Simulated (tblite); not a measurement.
# Frequency calculation, with input and output: C6H6BrClO2

C6H6BrClO2, computed with GFN2-xTB harmonic vibrations, gas phase (tblite 0.8.0).

It belongs to a series of runs on one base structure; here: H on C replaced by OCHO.

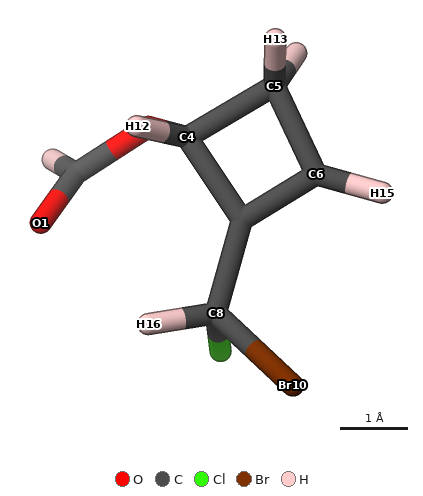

The structure (stick view, seen at a tilt; atoms are numbered from 1 in the order of the input). Bond lengths as drawn: Br–C 1.95 Å, C–C 1.33 to 1.55 Å, C–Cl 1.80 Å, C–H 1.07 to 1.10 Å and C–O 1.20 to 1.42 Å.

Input
```
{"job": {"kind": "ir", "xc": "GFN2-xTB", "basis": "xTB"}, "charge": 0, "multiplicity": 1}
O      0.935549    -2.342314    -0.678640
C      1.658463    -1.730956     0.051178
O      1.655686    -0.421990     0.237529
C      0.691122     0.312657    -0.505607
C      0.674145     1.828165    -0.187535
C     -0.754039     1.614081     0.237187
C     -0.734498     0.298074     0.015316
C     -1.653995    -0.835489     0.202021
Cl    -1.334664    -1.610050     1.796598
Br    -3.511440    -0.246261     0.111282
H      2.445324    -2.179977     0.677993
H      0.774538     0.052969    -1.565956
H      0.832077     2.486602    -1.038738
H      1.349798     2.095451     0.621233
H     -1.510900     2.298978     0.569862
H     -1.524764    -1.610997    -0.555135
```

The first line tells a small driver script what to run in tblite; the rest is the geometry in Å.

Command:
```bash
OMP_NUM_THREADS=1 python <driver script> task.json out
```

The program's output
```
mode    cm-1     km/mol
  1      29.9      1.22
  2      60.8      3.04
  3      71.6      0.88
  4     136.4      4.10
  5     155.8      1.24
  6     170.2      5.29
  7     198.0      0.01
  8     229.7      4.38
  9     303.2     19.53
 10     367.5     12.61
 11     419.3     10.72
 12     556.8      4.50
 13     638.3      5.41
 14     657.6      5.50
 15     714.9      3.00
 16     774.7     16.07
 17     786.9     10.86
 18     859.3     16.10
 19     937.6     14.49
 20     961.1      4.92
 21     986.9      7.55
 22    1009.0      6.40
 23    1064.0      6.54
 24    1088.0     18.60
 25    1125.8      9.90
 26    1138.3     94.97
 27    1154.6    140.46
 28    1165.5     49.09
 29    1193.1     13.33
 30    1224.2      1.90
 31    1253.4     17.74
 32    1287.6     11.02
 33    1340.9     21.49
 34    1431.3      6.47
 35    1692.5      2.22
 36    1781.3    366.42
 37    2848.8     67.04
 38    2926.6     14.66
 39    2952.2      2.59
 40    3012.0     16.61
 41    3025.2      7.08
 42    3145.1     13.32
```

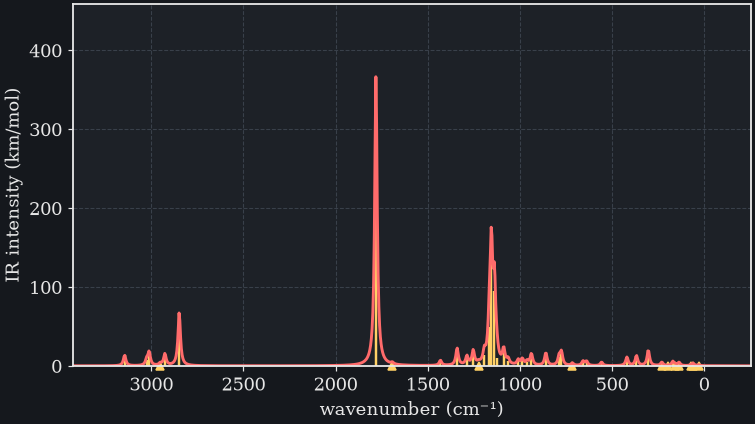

Harmonic infrared spectrum, unscaled: sticks (degenerate modes added up, dark ones marked on the axis) with a Lorentzian envelope of 16 cm⁻¹ full width, scaled to the tallest stick. 42 modes from 30 to 3145 cm⁻¹, none imaginary. The strongest line is at 1781 cm⁻¹ (366 km/mol).

Summary

```json
{"quantity": "outcome", "value": "converged"}
{"quantity": "total energy", "value": "−887.6798 eV"}
{"quantity": "zero-point energy", "value": "67.0130 kcal/mol"}
{"quantity": "hardware", "value": "1 CPU thread, shared host"}
{"quantity": "wall time", "value": "0.77 s"}
{"quantity": "peak memory", "value": "0.18 GiB"}
```

Hardware: one thread of Arm Neoverse V1. The machine was shared with other jobs.
